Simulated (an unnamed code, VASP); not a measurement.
# Cross-check of SnO between VASP and the unnamed code

One calculation is typed for both programs; each brings its own data sets and cutoff. How far apart do they land? The cell is generated by rule, not measured, and may not be a known phase. The cell is taken from a series of runs on this material, whose earlier steps may have relaxed or scaled it; both programs get it as it stands.

Main program and level: unnamed code; plane waves, with VASP 6.6.1 beside it; zone-centre phonons at PBEsol and relaxation of cell and atoms at PBEsol.

The structure was built from a prototype and need not be the compound's stable phase.

**1. Set-up**

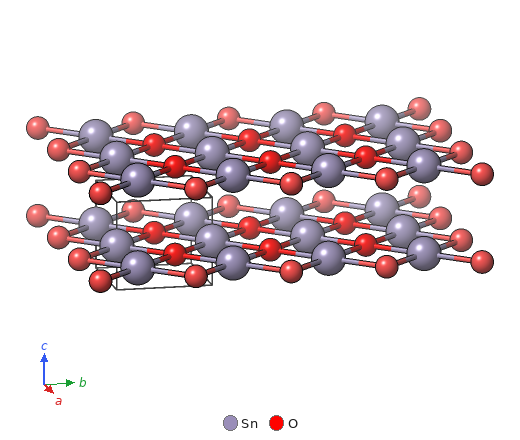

The starting structure, seen slightly off an axis (tin purple, oxygen red). 2×3×2 cells are drawn. Some periodic images of atoms are drawn too.

Coordinates:

```cif
data_structure
_symmetry_space_group_name_H-M 'P4/mmm'
_symmetry_Int_Tables_number 123
_cell_length_a 3.2321
_cell_length_b 3.2321
_cell_length_c 2.9815
_cell_angle_alpha 90.000
_cell_angle_beta 90.000
_cell_angle_gamma 90.000
_cell_volume 31.15
loop_
_atom_site_label
_atom_site_type_symbol
_atom_site_symmetry_multiplicity
_atom_site_Wyckoff_symbol
_atom_site_fract_x
_atom_site_fract_y
_atom_site_fract_z
_atom_site_occupancy
Sn1 Sn 1 b 0.00000 0.00000 0.50000 1
O1 O 1 d 0.50000 0.50000 0.50000 1
```

**2. VASP: zone-centre phonons, PBEsol**

Second derivatives magnify differences that forces hide, and they need a tight electronic threshold.

Lines of VASP's logs that name or quote its potential files are left out.

File INCAR:

```
SYSTEM = SnO
PREC = Accurate
ENCUT = 600
EDIFF = 1E-08
NELM = 120
ISMEAR = 1
SIGMA = 0.15
LREAL = .FALSE.
ALGO = Normal
GGA = PS
NBANDS = 16
LORBIT = 11
LWAVE = .FALSE.
LCHARG = .FALSE.
ISIF = 2
IBRION = 8
LASPH = .TRUE.
GGA_COMPAT = .FALSE.
KPAR = 2
```

File POSCAR:

```
SnO
1.0
    3.2320690104      0.0000000000      0.0000000000
    0.0000000000      3.2320690104      0.0000000000
    0.0000000000      0.0000000000      2.9814501676
Sn O
1 1
Direct
    0.0000000000      0.0000000000      0.5000000000
    0.5000000000      0.5000000000      0.5000000000
```

File KPOINTS:

```
Automatic mesh
0
Gamma
12 12 12
0 0 0
```

Potentials, in the order of the species: Sn_d and O (PBE family, release 64).

Run with:

```console
$ mpirun -np 2 vasp_std
```

Numbers of over 12 decimals in the logs are rounded to 6 here.

Output:

```text
[banner, memory and clock lines left out]
running    2 mpi-ranks, on    1 nodes
 distrk:  each k-point on    1 cores,    2 groups
 distr:  one band on    1 cores,    1 groups

 POSCAR found type information on POSCAR SnO
 POSCAR found :  2 types and       2 ions
|                                                                             |
|               ----> ADVICE to this user running VASP <----                  |
|                                                                             |
|     You enforced a specific xc type in the INCAR file but a different       |
|     [... a line on the potential file left out ...]
|     I HOPE YOU KNOW WHAT YOU ARE DOING!                                     |
|                                                                             |

 LDA part: xc-table for (Slater+PW92), standard interpolation
 POSCAR, INCAR and KPOINTS ok, starting setup
 FFT: planning ... GRIDC
 FFT: planning ... GRID_SOFT
 FFT: planning ... GRID
 WAVECAR not read
 entering main loop
       N       E                     dE             d eps       ncg     rms          rms(c)
DAV:   1     0.151930038928E+03    0.15193E+03   -0.11804E+04  6400   0.212E+03
DAV:   2    -0.384093510020E+00   -0.15231E+03   -0.14626E+03  7224   0.439E+02
DAV:   3    -0.126051539323E+02   -0.12221E+02   -0.12167E+02  7224   0.106E+02
DAV:   4    -0.128332817447E+02   -0.22813E+00   -0.22809E+00  7624   0.157E+01
DAV:   5    -0.128387097055E+02   -0.54280E-02   -0.54279E-02  7744   0.238E+00    0.749E+00
DAV:   6    -0.114157085663E+02    0.14230E+01   -0.85909E+00  8056   0.412E+01    0.401E+00
DAV:   7    -0.112942289078E+02    0.12148E+00   -0.86470E-01  7280   0.685E+00    0.155E+00
DAV:   8    -0.112746866097E+02    0.19542E-01   -0.12249E-01  7024   0.296E+00    0.362E-01
DAV:   9    -0.112723698032E+02    0.23168E-02   -0.11301E-02  9504   0.916E-01    0.917E-02
DAV:  10    -0.112724651485E+02   -0.95345E-04   -0.12724E-03  7816   0.473E-01    0.224E-02
DAV:  11    -0.112724594721E+02    0.56764E-05   -0.13083E-04  9200   0.180E-01    0.178E-02
DAV:  12    -0.112724556326E+02    0.38395E-05   -0.25265E-05  8672   0.486E-02    0.610E-03
DAV:  13    -0.112724555609E+02    0.71658E-07   -0.18105E-06  7304   0.113E-02    0.160E-03
DAV:  14    -0.112724554727E+02    0.88269E-07   -0.11865E-07  9008   0.312E-03    0.289E-04
DAV:  15    -0.112724554504E+02    0.22247E-07   -0.59602E-09  4088   0.123E-03    0.173E-04
DAV:  16    -0.112724554458E+02    0.46084E-08   -0.23806E-09  3736   0.445E-04
   1 F= -.11272455E+02 E0= -.11272508E+02  d E =0.157346E-03
 Linear response reoptimize wavefunctions to high precision
DAV:   1    -0.112724554472E+02   -0.13652E-08   -0.44575E-10  4080   0.249E-04
DAV:   2    -0.112724554472E+02   -0.21373E-10   -0.84152E-11  3488   0.885E-05
 Linear response DOF=           4
 Linear response progress:
  Degree of freedom:   1/  4
       N       E                     dE             d eps       ncg     rms          rms(c)
RMM:   1    -0.207818675766E+00   -0.20782E+00    0.86462E-01 13732   0.129E+01
RMM:   2    -0.213800420962E+00   -0.59817E-02   -0.14123E-02 19241   0.108E+00    0.601E-02
RMM:   3    -0.213662884530E+00    0.13754E-03   -0.10195E-03 20151   0.252E-01    0.315E-02
RMM:   4    -0.213321869765E+00    0.34101E-03   -0.63501E-05 20762   0.708E-02    0.102E-02
RMM:   5    -0.213262935654E+00    0.58934E-04   -0.61741E-06 21201   0.204E-02    0.475E-03
RMM:   6    -0.213256719563E+00    0.62161E-05   -0.81071E-07 21233   0.699E-03    0.153E-03
RMM:   7    -0.213263621350E+00   -0.69018E-05   -0.17091E-07 21594   0.230E-03    0.292E-04
RMM:   8    -0.213263591374E+00    0.29976E-07   -0.49728E-08 21460   0.948E-04    0.488E-05
RMM:   9    -0.213262921926E+00    0.66945E-06    0.24958E-07 22192   0.414E-04    0.253E-05
RMM:  10    -0.213262543079E+00    0.37885E-06    0.35021E-07 22336   0.221E-04    0.795E-06
RMM:  11    -0.213262568401E+00   -0.25322E-07    0.25884E-07 23264   0.123E-04    0.411E-06
RMM:  12    -0.213262555683E+00    0.12718E-07    0.17011E-07 22477   0.780E-05    0.276E-06
RMM:  13    -0.213262544570E+00    0.11113E-07    0.10824E-07 19010   0.537E-05    0.163E-06
RMM:  14    -0.213262517451E+00    0.27119E-07    0.68442E-08 18546   0.403E-05    0.469E-07
RMM:  15    -0.213262524889E+00   -0.74378E-08    0.42012E-08  9892   0.312E-05    0.824E-07
 first order change of Fermi-energy   0.23713E-03
 force on displaced ion       1 direction 1 :  -0.541   0.000   0.000
 Linear response progress:
  Degree of freedom:   2/  4
       N       E                     dE             d eps       ncg     rms          rms(c)
RMM:   1    -0.203167978674E+00   -0.20317E+00    0.76494E-01  7782   0.129E+01
RMM:   2    -0.208370702488E+00   -0.52027E-02   -0.14760E-02 10711   0.108E+00    0.686E-02
RMM:   3    -0.208174839922E+00    0.19586E-03   -0.11822E-03 11305   0.267E-01    0.369E-02
RMM:   4    -0.207777450319E+00    0.39739E-03   -0.69603E-05 11628   0.713E-02    0.126E-02
RMM:   5    -0.207720588727E+00    0.56862E-04   -0.73536E-06 12059   0.204E-02    0.646E-03
RMM:   6    -0.207725364515E+00   -0.47758E-05   -0.88565E-07 12069   0.666E-03    0.257E-03
RMM:   7    -0.207736002345E+00   -0.10638E-04   -0.20507E-07 11837   0.229E-03    0.203E-04
RMM:   8    -0.207734989666E+00    0.10127E-05    0.11121E-07 12081   0.936E-04    0.626E-05
RMM:   9    -0.207734902032E+00    0.87634E-07    0.18280E-07 12793   0.396E-04    0.528E-05
RMM:  10    -0.207734878853E+00    0.23179E-07    0.22210E-07 12447   0.212E-04    0.333E-05
RMM:  11    -0.207734674925E+00    0.20393E-06    0.19291E-07 13251   0.125E-04    0.180E-06
RMM:  12    -0.207734631400E+00    0.43525E-07    0.14036E-07 12326   0.813E-05    0.353E-06
RMM:  13    -0.207734624450E+00    0.69495E-08    0.95254E-08 11036   0.582E-05    0.109E-06
 first order change of Fermi-energy  -0.27365E-03
 force on displaced ion       1 direction 3 :  -0.000   0.000  -0.369
 Linear response progress:
  Degree of freedom:   3/  4
       N       E                     dE             d eps       ncg     rms          rms(c)
RMM:   1    -0.367118677730E+00   -0.36712E+00    0.39385E-01 21388   0.352E+00
RMM:   2    -0.360163157270E+00    0.69555E-02   -0.44613E-03 19068   0.816E-01    0.119E-01
RMM:   3    -0.361681928472E+00   -0.15188E-02   -0.77325E-04 19415   0.199E-01    0.667E-02
RMM:   4    -0.362950343907E+00   -0.12684E-02   -0.28995E-04 19083   0.114E-01    0.175E-02
RMM:   5    -0.362991829151E+00   -0.41485E-04   -0.13998E-05 20394   0.305E-02    0.282E-03
RMM:   6    -0.362939519236E+00    0.52310E-04   -0.13848E-06 20628   0.822E-03    0.146E-03
RMM:   7    -0.362932360142E+00    0.71591E-05   -0.11009E-07 20635   0.227E-03    0.185E-04
RMM:   8    -0.362931284482E+00    0.10757E-05   -0.12688E-08 21028   0.647E-04    0.947E-05
RMM:   9    -0.362931005098E+00    0.27938E-06   -0.19558E-09 20954   0.197E-04    0.382E-05
RMM:  10    -0.362930940161E+00    0.64937E-07   -0.41126E-09 20987   0.855E-05    0.700E-06
RMM:  11    -0.362930957747E+00   -0.17587E-07    0.19736E-08 21820   0.306E-05    0.314E-06
RMM:  12    -0.362930965372E+00   -0.76241E-08   -0.16147E-09 19265   0.154E-05    0.295E-07
 first order change of Fermi-energy  -0.31830E-03
 force on displaced ion       2 direction 1 :  -0.586   0.000   0.000
 Linear response progress:
  Degree of freedom:   4/  4
       N       E                     dE             d eps       ncg     rms          rms(c)
RMM:   1    -0.364247862151E+00   -0.36425E+00    0.27454E-01 11760   0.319E+00
RMM:   2    -0.360162025870E+00    0.40858E-02   -0.44630E-03 10863   0.530E-01    0.129E-01
RMM:   3    -0.361113898792E+00   -0.95187E-03   -0.18801E-04 11165   0.103E-01    0.758E-02
RMM:   4    -0.362587543442E+00   -0.14736E-02   -0.10686E-04 10832   0.767E-02    0.102E-02
RMM:   5    -0.362599309211E+00   -0.11766E-04   -0.35674E-06 11632   0.162E-02    0.324E-03
RMM:   6    -0.362556832753E+00    0.42476E-04   -0.36853E-07 11727   0.427E-03    0.109E-03
RMM:   7    -0.362553964000E+00    0.28688E-05   -0.25905E-08 11668   0.115E-03    0.325E-04
RMM:   8    -0.362561038280E+00   -0.70743E-05   -0.15097E-08 10870   0.530E-04    0.758E-05
RMM:   9    -0.362559764444E+00    0.12738E-05    0.13131E-08 11856   0.157E-04    0.242E-05
RMM:  10    -0.362559517424E+00    0.24702E-06   -0.25367E-08 12388   0.469E-05    0.406E-06
RMM:  11    -0.362559586446E+00   -0.69021E-07   -0.29167E-08 11830   0.192E-05    0.124E-06
RMM:  12    -0.362559596576E+00   -0.10131E-07    0.47989E-09  9908   0.101E-05    0.223E-07
RMM:  13    -0.362559595151E+00    0.14249E-08    0.31532E-09  5660   0.770E-06    0.507E-08
 first order change of Fermi-energy   0.22628E-02
 force on displaced ion       2 direction 3 :  -0.000  -0.000  -0.406
 Linear response finished
```

Parts of OUTCAR (step 2):

```text
ion  position               nearest neighbor table
   1  0.000  0.000  0.500-   2 2.29   2 2.29   2 2.29   2 2.29
   2  0.500  0.500  0.500-   1 2.29   1 2.29   1 2.29   1 2.29

  LATTYP: Found a simple tetragonal cell.
 ALAT       =     3.2320690104
 C/A-ratio  =     0.9224586969

 Subroutine GETGRP returns: Found 16 space group operations
 (whereof 16 operations were pure point group operations)

The static configuration has the point symmetry D_4h.

 Found    196 irreducible k-points:

   k-points           NKPTS =    196   k-points in BZ     NKDIM =    196   number of bands    NBANDS=     16

   dimension x,y,z NGX =    28 NGY =   28 NGZ =   24
   dimension x,y,z NGXF=    56 NGYF=   56 NGZF=   48

   ENCUT  =  600.0 eV  44.10 Ry    6.64 a.u.   6.46  6.46  5.95*2*pi/ulx,y,z

   NELECT =      20.0000    total number of electrons

 k-points in reciprocal lattice and weights: Automatic mesh
   0.00000000  0.00000000  0.00000000       0.001
   0.08333333  0.00000000  0.00000000       0.002
   0.16666667  0.00000000  0.00000000       0.002
   0.25000000  0.00000000  0.00000000       0.002
   0.33333333  0.00000000  0.00000000       0.002
   0.41666667  0.00000000  0.00000000       0.002
   0.50000000  0.00000000  0.00000000       0.001
   0.08333333  0.08333333  0.00000000       0.002
   0.16666667  0.08333333  0.00000000       0.005
[...]
0.50000000  0.41666667  0.50000000       0.002
   0.50000000  0.50000000  0.50000000       0.001

 average (electrostatic) potential at core
       1 -98.9105       2 -67.5156

  Total        0.0477803      0.0477803     -0.0289516      0.0000000      0.0000000     -0.0000000
  in kB        2.4579373      2.4579373     -1.4893426      0.0000000      0.0000000     -0.0000000
  external PRESSURE =       1.1421774 kB  Pullay stress =       0.0000000 kB

  energy-cutoff  :      600.00
  volume of cell :       31.15
      direct lattice vectors                 reciprocal lattice vectors
     3.232069010  0.000000000  0.000000000     0.309399334  0.000000000  0.000000000
     0.000000000  3.232069010  0.000000000     0.000000000  0.309399334  0.000000000
     0.000000000  0.000000000  2.981450168     0.000000000  0.000000000  0.335407249

 POSITION                                       TOTAL-FORCE (eV/Angst)
 -----------------------------------------------------------------------------------
      0.00000      0.00000      1.49073         0.000000      0.000000      0.000000
      1.61603      1.61603      1.49073         0.000000      0.000000      0.000000
 -----------------------------------------------------------------------------------
    total drift:                                0.000000      0.000000      0.000000

 Eigenvectors and eigenvalues of the dynamical matrix
 ----------------------------------------------------

   1 f  =    3.172017 THz    19.930369 2PiTHz  105.807089 cm-1    13.118401 meV
             X         Y         Z           dx          dy          dz
      0.000000  0.000000  1.490725     0.060025   -0.327374    0.000000
      1.616035  1.616035  1.490725    -0.170064    0.927524    0.000000

   2 f  =    3.172017 THz    19.930369 2PiTHz  105.807089 cm-1    13.118401 meV
             X         Y         Z           dx          dy          dz
      0.000000  0.000000  1.490725     0.327374    0.060025   -0.000000
      1.616035  1.616035  1.490725    -0.927524   -0.170064   -0.000000

   3 f  =    2.639437 THz    16.584069 2PiTHz   88.042128 cm-1    10.915828 meV
             X         Y         Z           dx          dy          dz
      0.000000  0.000000  1.490725     0.000000    0.000000   -0.330355
      1.616035  1.616035  1.490725     0.000000   -0.000000    0.943857

   4 f/i=    0.039799 THz     0.250066 2PiTHz    1.327558 cm-1     0.164596 meV
             X         Y         Z           dx          dy          dz
      0.000000  0.000000  1.490725    -0.043491   -0.941983   -0.000000
      1.616035  1.616035  1.490725    -0.015350   -0.332477   -0.000000

   5 f/i=    0.039799 THz     0.250066 2PiTHz    1.327558 cm-1     0.164596 meV
             X         Y         Z           dx          dy          dz
      0.000000  0.000000  1.490725     0.941983   -0.043491   -0.000000
      1.616035  1.616035  1.490725     0.332477   -0.015350   -0.000000

   6 f/i=    0.040045 THz     0.251612 2PiTHz    1.335769 cm-1     0.165614 meV
             X         Y         Z           dx          dy          dz
      0.000000  0.000000  1.490725     0.000000   -0.000000    0.943857
      1.616035  1.616035  1.490725     0.000000   -0.000000    0.330355

 ELASTIC MODULI CONTR FROM IONIC RELAXATION (kBar)
 Direction    XX          YY          ZZ          XY          YZ          ZX
 --------------------------------------------------------------------------------
 XX           0.0000      0.0000      0.0000      0.0000      0.0000      0.0000
 YY           0.0000      0.0000      0.0000      0.0000      0.0000      0.0000
 ZZ           0.0000      0.0000      0.0000      0.0000      0.0000      0.0000
 XY           0.0000      0.0000      0.0000      0.0000      0.0000      0.0000
 YZ           0.0000      0.0000      0.0000      0.0000      0.0000      0.0000
 ZX           0.0000      0.0000      0.0000      0.0000      0.0000      0.0000
 --------------------------------------------------------------------------------
```

(Continued in part 2 of 2.)

[Lines on the potential files, build, host, timing and source positions are cut from VASP's logs without a mark.]

[Logs are printed without paths, hosts, clocks, repeated set-up lines and the standing remarks that a program may print on its own settings, such as how far it seeks lower states.]

[Hosts, paths, dates, database ids (printed as entryN), source tags and the programs' standing remarks are cut or masked in the printed files.]
